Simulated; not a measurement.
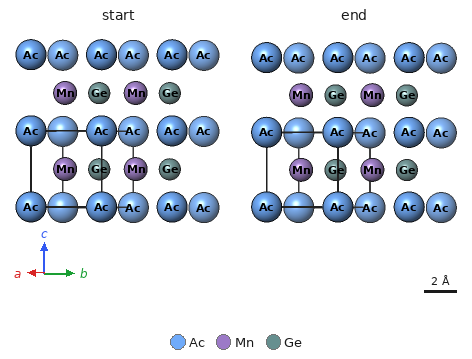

The structure of a crystal of AcMnGe (built on the BaPtSb type) (coarse preliminary run) before (left) and after (right) a relaxation, at one scale.

Style: spheres-only. Shown: the cell of the calculation, repeated 1 × 2 × 2 with one cell outlined, from a free direction.

These are results of an electronic-structure code, DFT PBEsol, scalar-relativistic, plane waves, PAW, not measurements.

The input:
```yaml
crystal:
  lattice:
    - [4.5274331541, 0.0, 0.0]
    - [-2.2637165771, 3.9208721254, 0.0]
    - [0.0, 0.0, 4.8758508324]
  atoms:
    - { symbol: Ac, position: [0.0, 0.0, 0.0] }
    - { symbol: Mn, position: [0.6666666667, 0.3333333333, 0.5], spin: 4.14 }
    - { symbol: Ge, position: [0.3333333333, 0.6666666667, 0.5] }
basis:
  ecutwfc: 600
  ecutrho_ratio: 5
kpoints:
  mp_grid: { grid: [6, 6, 4] }
hamiltonian:
  xc: pbesol
scf:
  occupations: { method: gaussian, width: 0.05 }
  lower_state_search: "off"
output:
  forces: true
  stress: true
  eigenvalues: true
  populations: true
magnetization:
  spin_polarized: true
relax:
  f_tol: 0.04
  max_steps: 40
  cell: { stress_tol: 0.4, fix: [volume] }
checkpoint:
  read: start.run
  write: ck
  compress: false
  write_wavefunctions: false
  write_every: 100000
```

Run as
```bash
dft run input.yaml --threads 4 --pin off --max-ram 4096MiB --backend cpu --events-out ev --progress --plain --runs-dir out
```

Describe what moved and what it gained.

Answer. No atom moves by more than 0.005 Å relative to the cell. The drawn cell changes at constant volume: a = b 4.527 → 4.571 Å (+1.0 %), c 4.876 → 4.782 Å (−1.9 %). Among the contacts that change: Mn2–Ge3 2.614 → 2.639 Å, Ac1–Mn2 3.574 → 3.561 Å, Ac1–Ge3 3.574 → 3.561 Å. The space group stays P-6m2 (No. 187). The energy falls by 2.9 meV per atom in 2 accepted moves (4 points after the start). All forces vanish by symmetry, so only the cell relaxes. The pressure goes from −7.50 to −7.68 GPa. The line search rejected the trial step at point 2 of the run. The SCF was repeated once at an unchanged geometry on a basis and grid sized afresh for the cell, which shifted the energy by less than 0.05 meV per atom at most. The run took 43 s on 4 threads of Arm Neoverse N1, with other jobs on the host, peak memory 0.77 GiB.
